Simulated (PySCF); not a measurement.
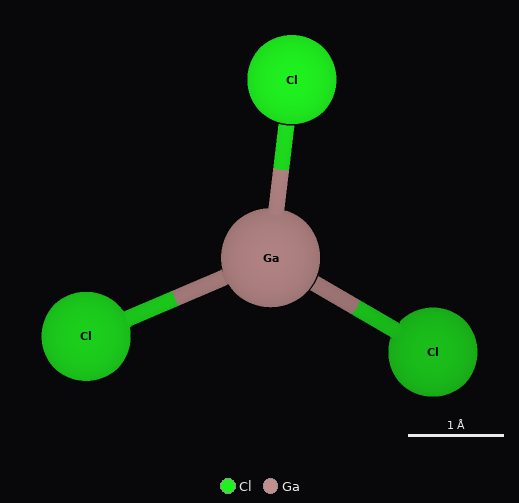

*The starting structure (ball-and-stick view, seen at a tilt). Sticks mark near contacts.*

**Geometry relaxation of GaCl₃**

The run: geometry relaxation of GaCl₃, SMILES [Cl][Ga]([Cl])[Cl]. Method and program: AM05/ccECP-cc-pVTZ, RKS, core potentials ccecp (PySCF 2.14.0).

The atoms were displaced at random from an optimised geometry.

What the program printed:
```
#|     Arguments passed to driver run_optimizer():      |#
convergence_set           GAU_TIGHT
customengine              <pyscf.geomopt.geometric_solver.PySCFEngine object>
maxiter                   100
----------------------------------------------------------
Custom engine selected.
Bonds will be generated from interatomic distances less than 1.20 times sum of covalent radii
12 internal coordinates being used (instead of 12 Cartesians)
Internal coordinate system (atoms numbered from 1):
Distance 1-2
Distance 2-3
Distance 2-4
Angle 1-2-4
Angle 3-2-4
Out-of-Plane 2-1-3-4
Translation-X 1-4
Translation-Y 1-4
Translation-Z 1-4
Rotation-A 1-4
Rotation-B 1-4
Rotation-C 1-4
<class 'geometric.internal.Distance'> : 3
<class 'geometric.internal.Angle'> : 2
<class 'geometric.internal.OutOfPlane'> : 1
<class 'geometric.internal.TranslationX'> : 1
<class 'geometric.internal.TranslationY'> : 1
<class 'geometric.internal.TranslationZ'> : 1
<class 'geometric.internal.RotationA'> : 1
<class 'geometric.internal.RotationB'> : 1
<class 'geometric.internal.RotationC'> : 1
> ===== Optimization Info: ====
> Job type: Energy minimization
> Maximum number of optimization cycles: 100
> Initial / maximum trust radius (Angstrom): 0.100 / 0.300
> Convergence Criteria:
> Will converge when all 5 criteria are reached:
>  |Delta-E| < 1.00e-06
>  RMS-Grad  < 1.00e-05
>  Max-Grad  < 1.50e-05
>  RMS-Disp  < 4.00e-05
>  Max-Disp  < 6.00e-05
> === End Optimization Info ===

Geometry optimization cycle 1
Cartesian coordinates (Angstrom)
 Atom        New coordinates             dX        dY        dZ
  Cl   0.807782   0.347366   1.941483    0.000000  0.000000  0.000000
  Ga   0.079344  -0.020525  -0.025903    0.000000  0.000000  0.000000
  Cl  -0.107612  -2.032014  -0.729174    0.000000  0.000000  0.000000
  Cl  -0.726625   1.493106  -1.133247    0.000000 -0.000000  0.000000

WARN: Mole.unit (angstrom) is changed to Bohr

converged SCF energy = -46.987222493617
--------------- RKS_Scanner gradients ---------------
         x                y                z
0 Cl    -0.0022933461     0.0000004712    -0.0003367260
1 Ga    -0.0064449073     0.0259876437    -0.0179221003
2 Cl    -0.0022827091    -0.0008336734    -0.0002654883
3 Cl     0.0110266021    -0.0251593437     0.0185220249
----------------------------------------------
cycle 1: E = -46.9872224936  dE = -46.9872  norm(grad) = 0.0463367
Step    0 : Gradient = 2.317e-02/3.313e-02 (rms/max) Energy = -46.9872224936
Hessian Eigenvalues: 4.50000e-02 5.00000e-02 5.00000e-02 ... 2.50000e-01 2.50000e-01 3.02598e-01

Geometry optimization cycle 2
Cartesian coordinates (Angstrom)
 Atom        New coordinates             dX        dY        dZ
  Cl   0.859486   0.335635   1.926282    0.051704 -0.011731 -0.015201
  Ga  -0.059774  -0.045948   0.040713   -0.139118 -0.025423  0.066616
  Cl  -0.052875  -2.037192  -0.733949    0.054737 -0.005178 -0.004775
  Cl  -0.694123   1.535591  -1.179816    0.032502  0.042485 -0.046569
converged SCF energy = -46.989548612911
--------------- RKS_Scanner gradients ---------------
         x                y                z
0 Cl     0.0017462431    -0.0000227394    -0.0007187513
1 Ga    -0.0084611141     0.0092088984    -0.0035551868
2 Cl     0.0016588178    -0.0006942827    -0.0012237155
3 Cl     0.0050501193    -0.0084892992     0.0054982362
----------------------------------------------
cycle 2: E = -46.9895486129  dE = -0.00232612  norm(grad) = 0.0174681
Step    1 : Displace = 9.428e-02/1.563e-01 (rms/max) Trust = 1.000e-01 (=) Grad = 8.734e-03/1.300e-02 (rms/max) E (change) = -46.9895486129 (-2.326e-03) Quality = 0.695
Hessian Eigenvalues: 5.00000e-02 5.00000e-02 5.00000e-02 ... 2.31490e-01 2.50260e-01 2.52357e-01

Geometry optimization cycle 3
Cartesian coordinates (Angstrom)
 Atom        New coordinates             dX        dY        dZ
  Cl   0.834115   0.332117   1.946907   -0.025371 -0.003518  0.020625
  Ga   0.032205  -0.048730   0.007571    0.091979 -0.002782 -0.033142
  Cl  -0.079590  -2.050601  -0.720943   -0.026715 -0.013409  0.013006
  Cl  -0.733896   1.555287  -1.180288   -0.039773  0.019696 -0.000473
converged SCF energy = -46.9903995637568
--------------- RKS_Scanner gradients ---------------
         x                y                z
0 Cl    -0.0000540816    -0.0000984093     0.0010373578
1 Ga     0.0018602365    -0.0006157965     0.0003046827
2 Cl    -0.0004867518    -0.0008318851    -0.0000964092
3 Cl    -0.0013065672     0.0015420502    -0.0012522786
----------------------------------------------
cycle 3: E = -46.9903995638  dE = -0.000850951  norm(grad) = 0.00340775
Step    2 : Displace = 5.848e-02/9.778e-02 (rms/max) Trust = 1.000e-01 (=) Grad = 1.704e-03/2.378e-03 (rms/max) E (change) = -46.9903995638 (-8.510e-04) Quality = 0.734
Hessian Eigenvalues: 4.99999e-02 5.00000e-02 5.00000e-02 ... 2.31728e-01 2.50837e-01 2.51078e-01

Geometry optimization cycle 4
Cartesian coordinates (Angstrom)
 Atom        New coordinates             dX        dY        dZ
  Cl   0.838074   0.337497   1.942205    0.003959  0.005380 -0.004701
  Ga   0.015248  -0.051950   0.015463   -0.016957 -0.003220  0.007892
  Cl  -0.075633  -2.048273  -0.726605    0.003957  0.002328 -0.005662
  Cl  -0.725272   1.550920  -1.177596    0.008624 -0.004367  0.002693
converged SCF energy = -46.9904569387557
--------------- RKS_Scanner gradients ---------------
         x                y                z
0 Cl     0.0000821756     0.0000347442     0.0002498205
1 Ga     0.0001459035     0.0002481979     0.0001769208
2 Cl    -0.0001124577    -0.0002699305    -0.0002453498
3 Cl    -0.0001044116    -0.0000175967    -0.0001868187
----------------------------------------------
cycle 4: E = -46.9904569388  dE = -5.7375e-05  norm(grad) = 0.000613498
Step    3 : Displace = 1.205e-02/1.887e-02 (rms/max) Trust = 1.000e-01 (=) Grad = 3.067e-04/3.817e-04 (rms/max) E (change) = -46.9904569388 (-5.737e-05) Quality = 1.062
Hessian Eigenvalues: 4.99933e-02 5.00000e-02 5.00000e-02 ... 2.29906e-01 2.47440e-01 2.61039e-01

Geometry optimization cycle 5
Cartesian coordinates (Angstrom)
 Atom        New coordinates             dX        dY        dZ
  Cl   0.837752   0.336222   1.940461   -0.000322 -0.001275 -0.001744
  Ga   0.013226  -0.051783   0.014911   -0.002022  0.000166 -0.000553
  Cl  -0.074143  -2.048308  -0.724511    0.001490 -0.000034  0.002094
  Cl  -0.724928   1.552271  -1.177144    0.000344  0.001351  0.000451
converged SCF energy = -46.9904589310758
--------------- RKS_Scanner gradients ---------------
         x                y                z
0 Cl     0.0000191691    -0.0000534977     0.0000015550
1 Ga     0.0000328976     0.0001672655     0.0001619205
2 Cl    -0.0000269791    -0.0000414151    -0.0000800827
3 Cl    -0.0000140525    -0.0000768017    -0.0000886778
----------------------------------------------
cycle 5: E = -46.9904589311  dE = -1.99232e-06  norm(grad) = 0.000285177
Step    4 : Displace = 2.111e-03/2.523e-03 (rms/max) Trust = 1.414e-01 (+) Grad = 1.426e-04/2.351e-04 (rms/max) E (change) = -46.9904589311 (-1.992e-06) Quality = 1.261
Hessian Eigenvalues: 4.96033e-02 5.00000e-02 5.00000e-02 ... 2.29182e-01 2.40619e-01 2.94381e-01

Geometry optimization cycle 6
Cartesian coordinates (Angstrom)
 Atom        New coordinates             dX        dY        dZ
  Cl   0.837094   0.336372   1.939628   -0.000658  0.000151 -0.000833
  Ga   0.012722  -0.052099   0.014251   -0.000505 -0.000316 -0.000660
  Cl  -0.073625  -2.048840  -0.723621    0.000518 -0.000532  0.000890
  Cl  -0.725000   1.553256  -1.176198   -0.000071  0.000985  0.000947
converged SCF energy = -46.9904594873719
--------------- RKS_Scanner gradients ---------------
         x                y                z
0 Cl    -0.0000093954    -0.0000576281    -0.0000647890
1 Ga     0.0000167062     0.0000713914     0.0001063454
2 Cl    -0.0000025478     0.0000353938    -0.0000072522
3 Cl     0.0000063784    -0.0000536407    -0.0000395984
----------------------------------------------
cycle 6: E = -46.9904594874  dE = -5.56296e-07  norm(grad) = 0.000173465
Step    5 : Displace = 1.105e-03/1.319e-03 (rms/max) Trust = 2.000e-01 (+) Grad = 8.673e-05/1.292e-04 (rms/max) E (change) = -46.9904594874 (-5.563e-07) Quality = 1.401
Hessian Eigenvalues: 4.59067e-02 5.00000e-02 5.00000e-02 ... 2.28813e-01 2.38736e-01 3.11926e-01

Geometry optimization cycle 7
Cartesian coordinates (Angstrom)
 Atom        New coordinates             dX        dY        dZ
  Cl   0.836347   0.337168   1.939213   -0.000747  0.000796 -0.000415
  Ga   0.012489  -0.052565   0.013724   -0.000232 -0.000465 -0.000527
  Cl  -0.073423  -2.049517  -0.723285    0.000202 -0.000677  0.000336
  Cl  -0.725269   1.554024  -1.175093   -0.000269  0.000768  0.001105
converged SCF energy = -46.990459727649
--------------- RKS_Scanner gradients ---------------
         x                y                z
0 Cl    -0.0000128332    -0.0000254222    -0.0000500436
1 Ga     0.0000103729    -0.0000012110     0.0000314697
2 Cl     0.0000021831     0.0000361843     0.0000170958
3 Cl     0.0000115923    -0.0000141327    -0.0000038635
----------------------------------------------
cycle 7: E = -46.9904597276  dE = -2.40277e-07  norm(grad) = 7.98131e-05
Step    6 : Displace = 9.771e-04/1.246e-03 (rms/max) Trust = 2.828e-01 (+) Grad = 3.991e-05/5.758e-05 (rms/max) E (change) = -46.9904597276 (-2.403e-07) Quality = 1.163
Hessian Eigenvalues: 3.99283e-02 5.00000e-02 5.00000e-02 ... 2.28108e-01 2.34354e-01 2.85473e-01

Geometry optimization cycle 8
Cartesian coordinates (Angstrom)
 Atom        New coordinates             dX        dY        dZ
  Cl   0.836038   0.337637   1.939290   -0.000309  0.000469  0.000078
  Ga   0.012372  -0.052682   0.013684   -0.000117 -0.000118 -0.000039
  Cl  -0.073431  -2.049704  -0.723330   -0.000008 -0.000187 -0.000045
  Cl  -0.725575   1.554160  -1.174736   -0.000306  0.000136  0.000357
converged SCF energy = -46.9904597494909
--------------- RKS_Scanner gradients ---------------
         x                y                z
0 Cl    -0.0000011340    -0.0000049001    -0.0000133493
1 Ga     0.0000043396    -0.0000121414    -0.0000007916
2 Cl    -0.0000013713     0.0000119635     0.0000079546
3 Cl     0.0000095449     0.0000004533     0.0000008194
----------------------------------------------
cycle 8: E = -46.9904597495  dE = -2.18418e-08  norm(grad) = 2.58967e-05
Step    7 : Displace = 2.891e-04/3.249e-04 (rms/max) Trust = 3.000e-01 (+) Grad = 1.295e-05/1.443e-05 (rms/max) E (change) = -46.9904597495 (-2.184e-08) Quality = 0.810
Hessian Eigenvalues: 2.77879e-02 4.99999e-02 5.00000e-02 ... 2.13237e-01 2.29944e-01 2.76101e-01

Geometry optimization cycle 9
Cartesian coordinates (Angstrom)
 Atom        New coordinates             dX        dY        dZ
  Cl   0.835795   0.337908   1.939427   -0.000243  0.000271  0.000137
  Ga   0.012204  -0.052644   0.013766   -0.000168  0.000038  0.000082
  Cl  -0.073423  -2.049703  -0.723326    0.000008  0.000001  0.000004
  Cl  -0.725957   1.554168  -1.174589   -0.000382  0.000008  0.000147
converged SCF energy = -46.9904597460453
--------------- RKS_Scanner gradients ---------------
         x                y                z
0 Cl     0.0000054884     0.0000025873     0.0000047464
1 Ga     0.0000017180    -0.0000069534    -0.0000095014
2 Cl    -0.0000036304    -0.0000052706    -0.0000003105
3 Cl     0.0000078281     0.0000049975    -0.0000003181
----------------------------------------------
cycle 9: E = -46.990459746  dE = 3.44557e-09  norm(grad) = 1.812e-05
Step    8 : Displace = 8.621e-05/1.124e-04 (rms/max) Trust = 3.000e-01 (=) Grad = 9.060e-06/1.190e-05 (rms/max) E (change) = -46.9904597460 (+3.446e-09) Quality = -0.479
Hessian Eigenvalues: 8.44463e-03 4.99999e-02 5.00000e-02 ... 2.29431e-01 2.47362e-01 4.00599e-01

Geometry optimization cycle 10
Cartesian coordinates (Angstrom)
 Atom        New coordinates             dX        dY        dZ
  Cl   0.835526   0.338134   1.939581   -0.000269  0.000226  0.000154
  Ga   0.011982  -0.052545   0.013893   -0.000222  0.000099  0.000127
  Cl  -0.073393  -2.049623  -0.723273    0.000029  0.000080  0.000053
  Cl  -0.726425   1.554141  -1.174484   -0.000468 -0.000026  0.000105
converged SCF energy = -46.9904597402235
--------------- RKS_Scanner gradients ---------------
         x                y                z
0 Cl     0.0000094475     0.0000050962     0.0000143166
1 Ga    -0.0000000502     0.0000001616    -0.0000119365
2 Cl    -0.0000049204    -0.0000153776    -0.0000057210
3 Cl     0.0000069426     0.0000054754    -0.0000020584
----------------------------------------------
cycle 10: E = -46.9904597402  dE = 5.82182e-09  norm(grad) = 2.89573e-05
Step    9 : Displace = 4.023e-05/5.236e-05 (rms/max) Trust = 4.311e-05 (-) Grad = 1.448e-05/1.789e-05 (rms/max) E (change) = -46.9904597402 (+5.822e-09) Quality = -0.597
Poor-quality step dominated by net translation/rotation detected; will project out net forces and torques past this point.
Hessian Eigenvalues: 1.78881e-03 4.99998e-02 5.00000e-02 ... 2.29481e-01 2.57590e-01 5.32055e-01

Geometry optimization cycle 11
Cartesian coordinates (Angstrom)
 Atom        New coordinates             dX        dY        dZ
  Cl   0.835509   0.338124   1.939585   -0.000017 -0.000010  0.000004
  Ga   0.011961  -0.052526   0.013906   -0.000022  0.000019  0.000012
  Cl  -0.073384  -2.049600  -0.723251    0.000010  0.000023  0.000022
  Cl  -0.726462   1.554136  -1.174490   -0.000037 -0.000005 -0.000006
converged SCF energy = -46.9904597400165
--------------- RKS_Scanner gradients ---------------
         x                y                z
0 Cl     0.0000076547     0.0000035530     0.0000097014
1 Ga     0.0000005798    -0.0000048990    -0.0000111919
2 Cl    -0.0000043327    -0.0000071899    -0.0000025090
3 Cl     0.0000075158     0.0000038941    -0.0000014000
----------------------------------------------
cycle 11: E = -46.99045974  dE = 2.06974e-10  norm(grad) = 2.15709e-05
```

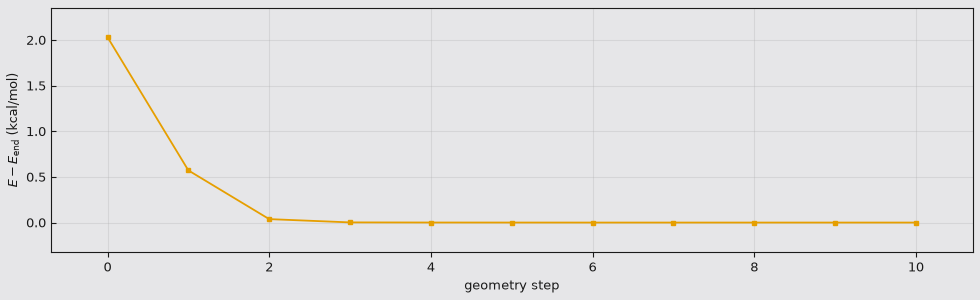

*Progress of the relaxation, step by step (steps are counted from 0).*

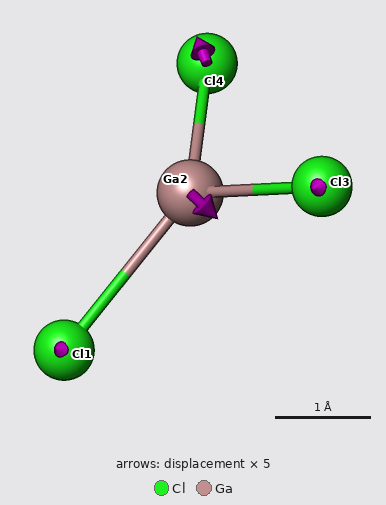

*The starting structure with the displacements as pink arrows, magnified 5 times (ball-and-stick view, seen at a tilt). The two geometries are laid on each other by the best rigid fit.*

After 10 geometry steps the energy has fallen by 2.03 kcal/mol. The largest force component goes from 1.3 to 0.00058 eV/Å. Ga2 moves most after the best rigid fit: 0.083 Å. Largest moves by element: Ga 0.083 Å, Cl 0.074 Å. Among the contacts that change: Ga2–Cl4 2.041 → 2.130 Å, Ga2–Cl3 2.139 → 2.130 Å. (Atoms are counted from 1 in the order of the input.)

```
Step   10 : Displace = 2.004e-05/2.500e-05 (rms/max) Trust = 2.011e-05 (-) Grad = 9.317e-06/1.326e-05 (rms/max) E (change) = -46.9904597400 (+2.070e-10) Quality = -0.120
Hessian Eigenvalues: 1.78881e-03 4.99998e-02 5.00000e-02 ... 2.29481e-01 2.57590e-01 5.32055e-01
Converged! =D

converged: True
Cl          0.83550880        0.33812395        1.93958485
Ga          0.01196052       -0.05252596        0.01390553
Cl         -0.07338359       -2.04960049       -0.72325093
Cl         -0.72646163        1.55413637       -1.17449026
converged SCF energy = -46.9904597408808
E = -46.9904597409 Eh
```

Trajectory as extended XYZ (Å, eV, eV/Å), 11 frames, from step=0 to step=10:
```
4
Properties=species:S:1:pos:R:3:forces:R:3 step=0 energy=-1278.58746
Cl    0.8078    0.3474    1.9415    0.1179   0.0000   0.0173
Ga    0.0793   -0.0205   -0.0259    0.3314  -1.3363   0.9216
Cl   -0.1076   -2.0320   -0.7292    0.1174   0.0429   0.0137
Cl   -0.7266    1.4931   -1.1332   -0.5670   1.2937  -0.9524
4
Properties=species:S:1:pos:R:3:forces:R:3 step=1 energy=-1278.65076
Cl    0.8595    0.3356    1.9263   -0.0898   0.0012   0.0370
Ga   -0.0598   -0.0459    0.0407    0.4351  -0.4735   0.1828
Cl   -0.0529   -2.0372   -0.7339   -0.0853   0.0357   0.0629
Cl   -0.6941    1.5356   -1.1798   -0.2597   0.4365  -0.2827
4
Properties=species:S:1:pos:R:3:forces:R:3 step=2 energy=-1278.67391
Cl    0.8341    0.3321    1.9469    0.0028   0.0051  -0.0533
Ga    0.0322   -0.0487    0.0076   -0.0957   0.0317  -0.0157
Cl   -0.0796   -2.0506   -0.7209    0.0250   0.0428   0.0050
Cl   -0.7339    1.5553   -1.1803    0.0672  -0.0793   0.0644
4
Properties=species:S:1:pos:R:3:forces:R:3 step=3 energy=-1278.67547
Cl    0.8381    0.3375    1.9422   -0.0042  -0.0018  -0.0128
Ga    0.0152   -0.0520    0.0155   -0.0075  -0.0128  -0.0091
Cl   -0.0756   -2.0483   -0.7266    0.0058   0.0139   0.0126
Cl   -0.7253    1.5509   -1.1776    0.0054   0.0009   0.0096
4
Properties=species:S:1:pos:R:3:forces:R:3 step=4 energy=-1278.67553
Cl    0.8378    0.3362    1.9405   -0.0010   0.0028  -0.0001
Ga    0.0132   -0.0518    0.0149   -0.0017  -0.0086  -0.0083
Cl   -0.0741   -2.0483   -0.7245    0.0014   0.0021   0.0041
Cl   -0.7249    1.5523   -1.1771    0.0007   0.0039   0.0046
4
Properties=species:S:1:pos:R:3:forces:R:3 step=5 energy=-1278.67554
Cl    0.8371    0.3364    1.9396    0.0005   0.0030   0.0033
Ga    0.0127   -0.0521    0.0143   -0.0009  -0.0037  -0.0055
Cl   -0.0736   -2.0488   -0.7236    0.0001  -0.0018   0.0004
Cl   -0.7250    1.5533   -1.1762   -0.0003   0.0028   0.0020
4
Properties=species:S:1:pos:R:3:forces:R:3 step=6 energy=-1278.67555
Cl    0.8363    0.3372    1.9392    0.0007   0.0013   0.0026
Ga    0.0125   -0.0526    0.0137   -0.0005   0.0001  -0.0016
Cl   -0.0734   -2.0495   -0.7233   -0.0001  -0.0019  -0.0009
Cl   -0.7253    1.5540   -1.1751   -0.0006   0.0007   0.0002
4
Properties=species:S:1:pos:R:3:forces:R:3 step=7 energy=-1278.67555
Cl    0.8360    0.3376    1.9393    0.0001   0.0003   0.0007
Ga    0.0124   -0.0527    0.0137   -0.0002   0.0006   0.0000
Cl   -0.0734   -2.0497   -0.7233    0.0001  -0.0006  -0.0004
Cl   -0.7256    1.5542   -1.1747   -0.0005   0.0000   0.0000
4
Properties=species:S:1:pos:R:3:forces:R:3 step=8 energy=-1278.67555
Cl    0.8358    0.3379    1.9394   -0.0003  -0.0001  -0.0002
Ga    0.0122   -0.0526    0.0138   -0.0001   0.0004   0.0005
Cl   -0.0734   -2.0497   -0.7233    0.0002   0.0003   0.0000
Cl   -0.7260    1.5542   -1.1746   -0.0004  -0.0003   0.0000
4
Properties=species:S:1:pos:R:3:forces:R:3 step=9 energy=-1278.67555
Cl    0.8355    0.3381    1.9396   -0.0005  -0.0003  -0.0007
Ga    0.0120   -0.0525    0.0139    0.0000   0.0000   0.0006
Cl   -0.0734   -2.0496   -0.7233    0.0003   0.0008   0.0003
Cl   -0.7264    1.5541   -1.1745   -0.0004  -0.0003   0.0001
4
Properties=species:S:1:pos:R:3:forces:R:3 step=10 energy=-1278.67555
Cl    0.8355    0.3381    1.9396   -0.0004  -0.0002  -0.0005
Ga    0.0120   -0.0525    0.0139    0.0000   0.0003   0.0006
Cl   -0.0734   -2.0496   -0.7233    0.0002   0.0004   0.0001
Cl   -0.7265    1.5541   -1.1745   -0.0004  -0.0002   0.0001
```

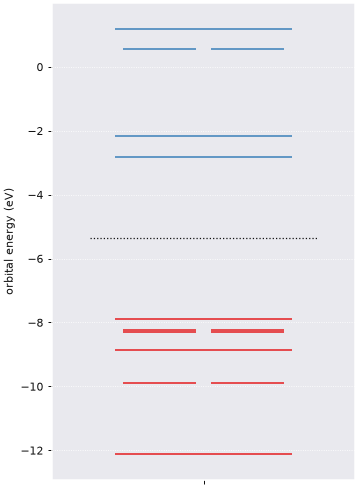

*Orbital energies near the frontier; the dotted line parts filled from empty levels, and levels within 0.02 eV of each other stand side by side.*

Highest filled −7.90 eV, lowest empty −2.83 eV, 5.07 eV apart.

The run was set up as follows.

The input (job.py):
```python
from pyscf import gto, dft
from pyscf.geomopt.geometric_solver import kernel as optimise

mol = gto.M(
    atom='input.xyz',
    charge=0,
    verbose=3,
    basis='ccecp-cc-pvtz',
    max_memory=1860,
    ecp={'Cl': 'ccecp', 'Ga': 'ccecp'},
    spin=0,
)

mf = dft.RKS(mol)
mf.xc = 'gga_x_am05,gga_c_am05'
converged, mol_eq = optimise(mf, maxsteps=100, convergence_set='GAU_TIGHT')
print('converged:', converged)
print(mol_eq.tostring())

mf.reset(mol_eq)
mol = mol_eq
mf.kernel()
e_final = mf.e_tot
print('E = %.10f Eh' % e_final)
```

File input.xyz:
```
4
Cl3Ga
Cl     0.807782     0.347366     1.941483
Ga     0.079344    -0.020525    -0.025903
Cl    -0.107612    -2.032014    -0.729174
Cl    -0.726625     1.493106    -1.133247
```

Run as:
```bash
OMP_NUM_THREADS=1 python job.py
```

Summary:

| quantity | value |
| --- | --- |
| outcome | converged |
| total energy | −46.990460 hartree |
| basis functions | 116 |
| HOMO | −7.90 eV |
| LUMO | −2.83 eV |
| dipole moment | 0.00 D |
| hardware | 1 thread of Intel Xeon @ 2.70GHz, 189 GiB of memory available, shared host |
| wall time | 11 min |
| peak memory | 1.2 GiB |
